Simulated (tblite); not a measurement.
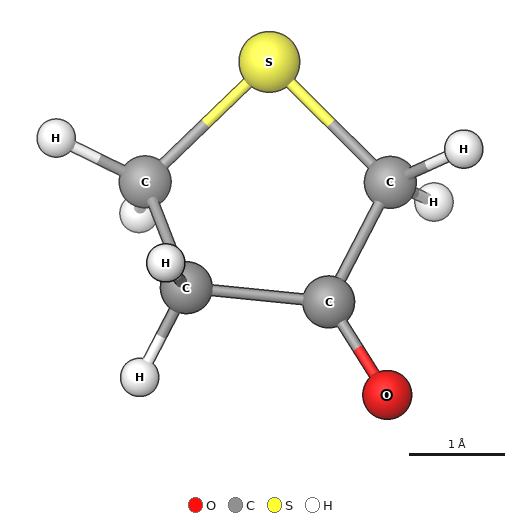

The starting structure (ball-and-stick view, seen at a tilt).

Molecular dynamics of C4H6OS (part 1 of 2)

System: C4H6OS, SMILES O=C1CCSC1.
Method: GFN2-xTB Langevin dynamics, gas phase (tblite 0.8.0).

The input
```
{"job": {"dt": 1.5, "steps": 8000, "equilibration": 400, "friction": 0.005, "h_mass": 4.0, "temperature": 600, "xc": "GFN2-xTB", "basis": "xTB", "kind": "md"}, "charge": 0, "multiplicity": 1}
O     -1.241332    -1.936080     0.208413
C     -0.701015    -0.875328     0.062984
C      0.672710    -0.669072    -0.537919
C      1.203458     0.674027    -0.078980
S     -0.244866     1.788180    -0.061737
C     -1.335324     0.440399     0.465873
H      1.331972    -1.496473    -0.274757
H      0.539143    -0.673764    -1.624147
H      1.944208     1.098480    -0.751376
H      1.612418     0.624472     0.931204
H     -1.461144     0.464736     1.551221
H     -2.315434     0.557681     0.005112
```

The first line tells a small driver script what to run in tblite; the rest is the geometry in Å.

Machine: 1 CPU thread, shared host.

Command:
```bash
OMP_NUM_THREADS=1 python <driver script> task.json out
```

Output
```
t/fs     T/K   E - E0/eV
     0.0    635.9     0.0000
   525.0    570.8     0.8024
  1050.0    620.2     0.6278
  1575.0    935.2     0.7091
  2100.0    514.9     0.7367
  2625.0    816.3     0.7043
  3150.0    520.6     0.9504
  3675.0    487.9     0.8311
  4200.0    672.1     0.7785
  4725.0    669.2     0.5803
  5250.0    381.5     0.7371
  5775.0    437.7     0.8298
  6300.0    492.7     0.8193
  6825.0    729.1     1.0793
  7350.0    754.6     0.6975
  7875.0    753.0     0.6706
  8400.0    493.9     0.8619
  8925.0    587.7     0.7242
  9450.0    649.0     0.5816
  9975.0    736.9     0.7202
 10500.0    620.2     0.9935
 11025.0    612.9     0.8680
 11550.0    530.6     1.4141
 12075.0    556.4     0.6871
 12600.0    542.0     0.7126
```

Trajectory as extended XYZ (Å, eV, eV/Å), 25 frames, from step=0 to step=8400
```
12
Properties=species:S:1:pos:R:3:forces:R:3 step=0 time_fs=0.0 energy=-514.96026 temperature=635.9
O    -1.2413   -1.9361    0.2084    0.0000  -0.0010  -0.0010
C    -0.7010   -0.8753    0.0630    0.0000   0.0030   0.0020
C     0.6727   -0.6691   -0.5379    0.0010  -0.0010  -0.0010
C     1.2035    0.6740   -0.0790    0.0010  -0.0010  -0.0010
S    -0.2449    1.7882   -0.0617    0.0000   0.0000   0.0010
C    -1.3353    0.4404    0.4659   -0.0020   0.0020   0.0000
H     1.3320   -1.4965   -0.2748   -0.0010  -0.0010   0.0010
H     0.5391   -0.6738   -1.6241    0.0000   0.0000   0.0000
H     1.9442    1.0985   -0.7514    0.0000   0.0010   0.0010
H     1.6124    0.6245    0.9312   -0.0010   0.0000  -0.0010
H    -1.4611    0.4647    1.5512    0.0020   0.0010  -0.0010
H    -2.3154    0.5577    0.0051    0.0000  -0.0030  -0.0010
12
Properties=species:S:1:pos:R:3:forces:R:3 step=350 time_fs=525.0 energy=-514.15789 temperature=570.8
O    -0.6802   -1.0496    0.5842   -0.3400  -0.8170  -0.4070
C    -0.4478   -0.1490   -0.1661    2.0880   0.9500   1.4660
C     0.2785   -0.1568   -1.4776   -2.2460  -4.3990  -1.4950
C     0.7569    1.1204   -1.9024    1.1810   2.5860   0.7330
S    -0.2807    2.3893   -1.0003    0.4220   0.4860  -0.4840
C    -0.6386    1.2895    0.3376    1.0560  -0.5880   0.2680
H     0.9768   -1.0455   -1.6003   -0.2620   1.1390   0.6860
H    -0.5099   -0.5095   -2.2347    0.3270   0.4000   0.7710
H     0.5971    1.3626   -2.9466    0.5530  -0.0360  -0.0200
H     1.7723    1.2800   -1.4831   -0.2580   0.1830  -0.8370
H    -0.2690    1.5578    1.3641    0.4080  -0.4040  -1.0950
H    -1.6563    1.2512    0.4584   -2.9300   0.5010   0.4130
12
Properties=species:S:1:pos:R:3:forces:R:3 step=700 time_fs=1050.0 energy=-514.33245 temperature=620.2
O    -0.9414   -1.6471   -0.0102    0.5800   0.9610   0.0920
C    -0.0732   -0.7992   -0.0803   -2.5220   0.1040   0.1380
C     1.3678   -1.1217   -0.1710   -0.2110   0.4010  -0.3980
C     2.0852    0.1499    0.2342   -0.4400   0.3090   1.9230
S     1.1021    1.6668   -0.2207    0.6040  -0.4460  -0.0310
C    -0.4156    0.7180   -0.2827   -0.2720  -0.7360   0.2890
H     1.5297   -1.9965    0.4334    0.4200  -0.0750   0.8880
H     1.4571   -1.5878   -1.1660    0.5790   0.9120  -0.2660
H     3.0988    0.2921   -0.0440    0.6980  -0.0280  -0.6320
H     2.0646    0.2489    1.3716    0.1030  -0.5150  -1.1270
H    -1.2639    1.2298    0.2439    0.8850  -0.9200   0.0860
H    -0.7002    0.7213   -1.3134   -0.4240   0.0340  -0.9630
12
Properties=species:S:1:pos:R:3:forces:R:3 step=1050 time_fs=1575.0 energy=-514.25117 temperature=935.2
O    -1.1194   -1.9103    0.1115   -1.0280  -0.5230  -0.2620
C    -0.5512   -0.9310    0.4912    1.2150  -2.0140   0.5450
C     0.8596   -1.1237    1.1477   -0.5920   1.5750  -1.0250
C     1.4504    0.2617    1.2713    0.7010   0.3940   0.5780
S     0.5733    1.3213   -0.0369    1.6110   0.0980   0.4650
C    -0.9566    0.4452    0.1942   -1.5140   1.1720   0.6160
H     0.9468   -1.6286    2.0988   -0.5140  -0.4390  -0.1220
H     1.4706   -1.5922    0.3634   -0.4720  -0.5390   0.2960
H     2.5115    0.1073    1.0257   -0.2260   0.9630  -0.1390
H     1.4282    0.6495    2.3357   -0.4350   0.0910  -1.3390
H    -1.3939    0.9477    1.0787   -0.0540  -0.4390   0.1020
H    -1.7732    0.5662   -0.5762    1.3070  -0.3390   0.2870
12
Properties=species:S:1:pos:R:3:forces:R:3 step=1400 time_fs=2100.0 energy=-514.22355 temperature=514.9
O    -1.0812   -1.4418    0.9831   -1.2980   0.3140   1.0630
C    -0.3139   -0.6232    1.3986    1.2210   0.0760   0.5040
C     1.0077   -0.5184    0.6889    0.1540  -0.8170   0.3820
C     1.9464    0.2991    1.5564    0.4710   1.4180  -0.6100
S     0.8801    1.6867    2.3647    0.6840  -1.9740  -0.5540
C    -0.3629    0.4092    2.5736   -3.1200  -0.2830  -1.3670
H     1.2425   -1.5904    0.3515    0.4480   1.5260   0.7240
H     0.6196   -0.0476   -0.1933    0.6300   0.8010  -0.8490
H     2.7490    0.8802    1.0499   -0.5880  -0.5790  -0.0110
H     2.4123   -0.2650    2.3517   -0.1560  -0.1880   0.1990
H    -0.4087   -0.1242    3.5123    0.5370  -0.0330   0.3260
H    -1.3952    0.8841    2.4785    1.0170  -0.2610   0.1930
12
Properties=species:S:1:pos:R:3:forces:R:3 step=1750 time_fs=2625.0 energy=-514.25596 temperature=816.3
O     0.7781   -1.9827    3.9574   -0.4050   2.9400  -0.4040
C     0.6610   -0.8404    3.4921   -0.3540  -2.3610   0.4950
C     0.9330   -0.5783    2.0201    0.5470  -0.7120  -0.3920
C     1.4927    0.8512    1.9537   -1.2330  -0.2300  -0.3750
S     0.3419    1.8342    3.0232    0.3450  -0.9210   0.5710
C     0.2333    0.4448    4.2580    0.2680  -0.7820  -1.0900
H     1.6848   -1.3605    1.5955   -1.2540   1.2060   0.7590
H    -0.0304   -0.6401    1.3587    1.4920   0.0170   1.4110
H     1.1647    1.0559    0.9403    1.0910   1.1980  -0.2230
H     2.5346    1.0679    2.2746   -0.8090  -0.4710  -0.5530
H     0.8672    0.5869    5.1170    0.5610   0.2430   0.1250
H    -0.7689    0.3808    4.6694   -0.2510  -0.1250  -0.3220
12
Properties=species:S:1:pos:R:3:forces:R:3 step=2100 time_fs=3150.0 energy=-514.00989 temperature=520.6
O     0.0410   -0.3782    3.5919   -1.1400  -3.0950   1.7450
C     0.5478    0.5119    3.0583    1.3490   3.1670  -3.2080
C     1.0072    0.5603    1.5463   -2.4280  -1.4810  -0.4120
C     1.4203    1.9369    1.0601    0.6640  -0.6940   0.2270
S     0.4391    2.9771    2.1711   -0.2120   1.8090  -0.6310
C     0.6577    1.9314    3.5460    0.5150  -0.9250   2.8060
H     1.5816   -0.2719    1.1552    0.7350   0.0200   0.5150
H    -0.0013    0.2599    1.1339    0.3930   0.6230  -0.0870
H     1.1091    2.2624    0.0148    0.7110  -0.7690   1.3060
H     2.5423    1.9233    1.2683   -1.2000   0.9660  -0.5210
H     1.7343    1.9109    3.8215   -0.1400   0.5960   0.2270
H     0.0610    2.1577    4.5240    0.7530  -0.2180  -1.9660
12
Properties=species:S:1:pos:R:3:forces:R:3 step=2450 time_fs=3675.0 energy=-514.12917 temperature=487.9
O    -0.9537    0.7347    4.0305    1.7500   4.1680  -1.5430
C    -0.5986    1.8125    3.4404   -1.9570  -3.8140   2.1520
C    -1.1925    2.1002    2.0915   -0.3090  -0.4040  -0.4860
C    -0.3394    3.1122    1.4025    1.4150   0.0020  -2.2740
S     0.1078    4.2789    2.7185    0.1660  -0.2690   0.5520
C     0.3975    2.8399    3.9107   -0.3650   0.0200  -1.5690
H    -1.1203    1.1631    1.5720   -0.0430  -0.7650  -0.4600
H    -2.2807    2.3232    2.0334    0.6750   0.2380   0.6700
H    -0.8328    3.6164    0.5206    0.2960  -0.1620   1.2290
H     0.6130    2.5969    0.8675   -1.5550   1.0600   1.4830
H     1.3991    2.5666    3.6103    0.3630  -0.5190  -0.0130
H     0.4326    3.0124    4.9692   -0.4360   0.4450   0.2600
12
Properties=species:S:1:pos:R:3:forces:R:3 step=2800 time_fs=4200.0 energy=-514.18179 temperature=672.1
O    -1.6162    2.5676    4.6074    0.8810   1.2850  -3.4920
C    -1.0041    3.0646    3.6006   -3.2390  -1.9630   5.0860
C    -1.6209    3.6200    2.3830    0.0800  -1.4830  -1.4840
C    -0.4865    4.2711    1.5605   -0.5550   1.6530   2.2930
S     1.0727    3.5680    2.0851    0.5650  -0.6870   1.2080
C     0.3940    3.2500    3.8310    3.2450  -0.7120  -1.9020
H    -2.1314    2.7617    1.8161    0.8910   0.8140   0.5050
H    -2.4638    4.2317    2.6357   -0.1880   0.7460   0.1580
H    -0.3860    5.3771    1.8210   -0.4660  -1.0820  -0.4840
H    -0.5358    4.1256    0.5354   -0.3670  -0.0920  -1.7890
H     0.9862    2.4149    4.2999   -0.8820   0.4560  -0.5930
H     0.6153    4.0945    4.4308    0.0350   1.0650   0.4940
12
Properties=species:S:1:pos:R:3:forces:R:3 step=3150 time_fs=4725.0 energy=-514.37996 temperature=669.2
O    -1.6449    2.0757    3.2943    0.5190  -0.4520   0.0050
C    -0.9861    2.4674    2.3672   -1.2480   0.8360  -0.0040
C    -1.6502    3.4004    1.3305    0.9690   0.0920  -0.2200
C    -0.5492    4.1118    0.5079   -0.6200  -1.6030   0.4140
S     1.0645    3.2507    0.8083   -0.1380  -0.1860  -0.5760
C     0.5107    2.2354    2.2009   -1.4480   0.4120  -0.3390
H    -2.1667    2.8225    0.5370   -0.2110  -0.1400   1.1080
H    -2.3636    4.0852    1.8321    0.4680  -0.4740  -0.2550
H    -0.3517    5.1351    0.6564   -0.1080   1.0930   0.4120
H    -0.9456    3.9099   -0.4652    0.9100   0.4440  -1.1400
H     0.6560    1.1546    2.1102    0.4350   0.3610  -0.0200
H     0.9456    2.7051    3.0638    0.4720  -0.3820   0.6140
12
Properties=species:S:1:pos:R:3:forces:R:3 step=3500 time_fs=5250.0 energy=-514.22319 temperature=381.5
O    -0.9886    1.6991    2.4125   -0.2970  -0.9490   1.2680
C    -0.8372    2.2232    1.3772    0.1530   3.1480  -2.7080
C    -1.6649    3.5316    0.8394   -1.4290  -3.2740   1.5470
C    -0.8301    4.2664   -0.0316    3.7290   0.7080  -1.8640
S     0.2350    3.0834   -1.1243   -1.1810  -0.5100   1.6900
C     0.2663    1.9342    0.3464   -1.5460  -1.4470  -0.9250
H    -2.5269    3.0940    0.3212   -0.0610  -0.0330   0.0120
H    -2.0502    4.1273    1.6604    0.1140  -0.0800   0.2810
H    -0.0250    4.7303    0.5364    0.0560   0.4190   0.1260
H    -1.1548    4.9591   -0.7697   -0.9180   0.4410  -0.2660
H     0.2007    0.8285    0.0801   -0.0870   1.2890  -0.1200
H     1.2171    2.0540    0.7556    1.4680   0.2890   0.9590
12
Properties=species:S:1:pos:R:3:forces:R:3 step=3850 time_fs=5775.0 energy=-514.13046 temperature=437.7
O    -1.0028    1.5026    1.4674    0.7310   1.9580  -1.3180
C    -0.5270    2.3250    0.6997    1.2810  -1.8940  -0.0820
C    -0.7471    3.8060    0.5441   -0.6770   0.7970   1.8350
C    -1.2063    3.9712   -0.8620   -1.9790  -0.4420  -0.5610
S    -0.1402    2.9249   -1.9445   -0.2690  -0.1960   0.8840
C     0.4517    1.8711   -0.4751   -0.5120   3.8890   0.1730
H    -1.5451    4.1832    1.2184   -0.0560  -0.5210  -0.1830
H     0.0679    4.4472    0.8837    0.7140  -0.4690  -0.5050
H    -1.2775    5.0019   -1.2783    0.1760  -0.8400   0.4120
H    -2.2724    3.4954   -0.7794    1.4490   0.8160  -1.0140
H     0.3167    0.8932   -0.7368   -0.0210  -2.3570  -0.4140
H     1.5052    2.2468   -0.4651   -0.8380  -0.7420   0.7740
12
Properties=species:S:1:pos:R:3:forces:R:3 step=4200 time_fs=6300.0 energy=-514.14101 temperature=492.7
O    -3.3568    2.3623   -0.5082    1.9240  -0.0140   0.1100
C    -2.1764    2.6500   -0.6852   -2.8190  -1.0470  -1.0210
C    -1.6901    4.0740   -0.5411    1.9990  -3.9110  -1.6050
C    -0.6249    4.2238   -1.5539    3.1590   1.0620   0.2690
S     0.3532    2.5963   -1.5174   -0.5830   0.7720  -0.1500
C    -1.2028    1.6518   -1.4178   -0.2270   2.4750   0.9080
H    -2.4094    4.7511   -0.4944   -3.3670   2.7930  -0.4030
H    -1.2360    4.0763    0.3738    1.4540   0.0560   2.7930
H     0.1291    5.0257   -1.1632   -1.0440  -1.2060  -1.0580
H    -0.8696    4.4102   -2.5945   -0.2940   0.0540   0.1590
H    -1.6150    1.5412   -2.4073   -0.0950  -0.3510  -0.3080
H    -1.0280    0.7433   -0.8986   -0.1090  -0.6830   0.3060
```

Timing: the tblite run behind this (12 atoms in its input) took 46 s on one thread of AMD EPYC 7B13, with a peak memory of 0.51 GiB. The machine was shared, so the time is rough.
